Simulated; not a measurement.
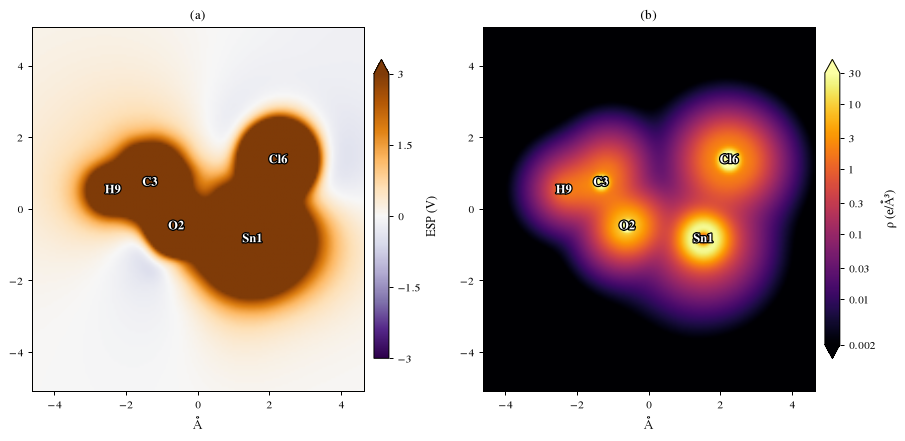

Figure. C₂H₆Cl₂OSn. (a) electrostatic potential; (b) electron density on the plane of atoms Sn1, O2 and C3.

A transition-state structure; geometry: PBE0-D4/def2-TZVP; core potentials replace the inner electrons of Sn.

All numbers below come from RKS PBE0-D4/def2-TZVPP.

| atom | x (Å) | y (Å) | z (Å) |
| --- | --- | --- | --- |
| Sn | -0.8888 | 1.1962 | 0.2318 |
| O | 0.8300 | -0.0592 | -0.1907 |
| C | 1.4620 | -1.0456 | 0.6092 |
| C | -1.3916 | 0.1061 | -1.4629 |
| H | 0.0998 | -0.3777 | -0.9540 |
| Cl | -1.2967 | 0.5049 | 2.4140 |
| Cl | 0.1365 | 3.2578 | 0.4617 |
| H | 1.9840 | -0.5491 | 1.4271 |
| H | 2.1877 | -1.5877 | 0.0008 |
| H | 0.7359 | -1.7479 | 1.0274 |
| H | -1.5618 | 0.7725 | -2.3118 |
| H | -2.2969 | -0.4704 | -1.2528 |

**Describe what can be read from this map.**

The plane passes through Sn, O, C, Cl and H nuclei.
C–O (1.42 Å): ρ is about 2 e/Å³ halfway, with its minimum of 1.7 e/Å³ about 0.5 Å from C.
Sn–O (2.17 Å): ρ at the midpoint is about 0.5 e/Å³.
Sn–Cl (2.33 Å): ρ at the midpoint is about 0.62 e/Å³.
C–H (1.09 Å): ρ is about 2.1 e/Å³ halfway.
Outside the dense part of the molecule the potential is most negative (−0.5 V) near O2.

Run time: the PBE0-D4/def2-TZVPP run behind this (12 atoms in its input) needed 15 s (wall time) on 2 threads of AMD EPYC 7R13. Launch command: `dft run in.yaml --threads 2 --pin off --events-out ev --progress --plain --max-ram 32768MiB --backend cpu`. The host was shared, so the time is rough. The program was a development build.
